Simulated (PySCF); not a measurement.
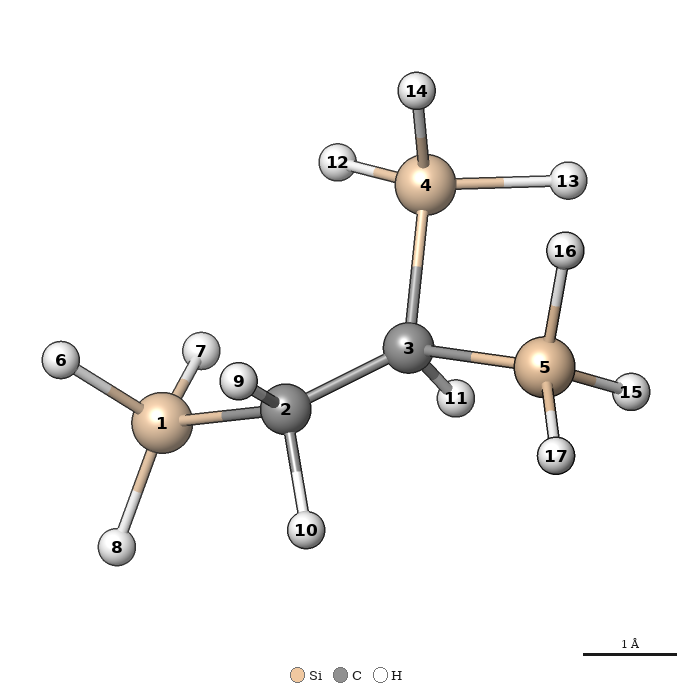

Numbered structure. Geometry: a frame of a GFN2-xTB molecular-dynamics simulation, not a minimum.

What are the angles Si1–C2–C3, Si1–C2–H9, C2–Si1–H6, C2–Si1–H7, C2–C3–Si5, C3–C2–H9, C3–Si4–H13, C3–Si5–H15, C3–Si5–H17, Si4–C3–Si5, Si4–C3–H11, Si5–C3–H11?

```tsv
angle	degrees
Si1–C2–C3	122.1
Si1–C2–H9	109.0
C2–Si1–H6	95.4
C2–Si1–H7	108.8
C2–C3–Si5	121.7
C3–C2–H9	114.2
C3–Si4–H13	101.8
C3–Si5–H15	93.6
C3–Si5–H17	129.1
Si4–C3–Si5	106.7
Si4–C3–H11	96.9
Si5–C3–H11	93.1
```

Run time: the PBE0/pcSseg-1 NMR shielding run behind this (17 atoms in its input) took 18 s of wall time on one thread of Arm Neoverse V1, with a peak memory of 0.78 GiB. The host was shared with other jobs.
